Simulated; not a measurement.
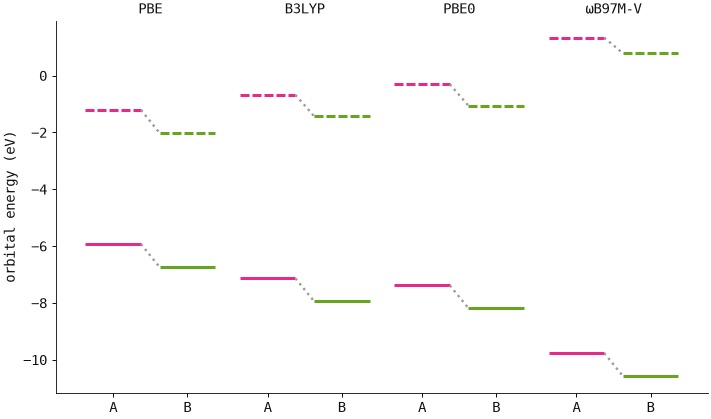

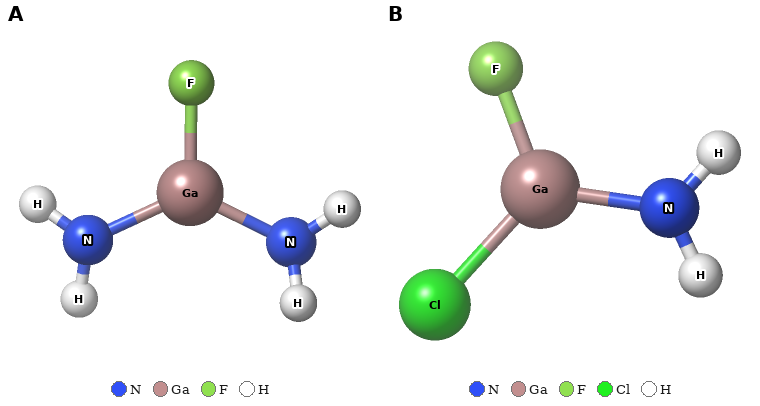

One change: A, GaN₂H₄F (SMILES [NH2][Ga]([NH2])[F]), becomes B, GaNH₂ClF (SMILES [NH2][Ga]([F])[Cl]). NH₂ on Ga is replaced by Cl. HOMO (solid) and LUMO (dashed) computed in def2-TZVPP at PBE0-D4/def2-TZVP geometries, both minima by their frequencies, gas phase. Empty levels above zero depend strongly on the basis.

What does the change do to HOMO and LUMO?

Answer. PBE: the HOMO falls by 0.81 eV, the LUMO falls by 0.80 eV, and the separation goes from 4.72 to 4.72 eV. B3LYP: the HOMO falls by 0.80 eV, the LUMO falls by 0.74 eV, and the separation goes from 6.46 to 6.51 eV. PBE0: the HOMO falls by 0.80 eV, the LUMO falls by 0.75 eV, and the separation goes from 7.08 to 7.13 eV. ωB97M-V: the HOMO falls by 0.80 eV, the LUMO falls by 0.54 eV, and the separation goes from 11.10 to 11.36 eV.

Do the functionals agree on the effect?

Answer. They agree on the direction for both levels; the HOMO shift lies between −0.81 and −0.80 eV and the LUMO shift between −0.80 and −0.54 eV, while the separations themselves differ by up to 6.6 eV between functionals.
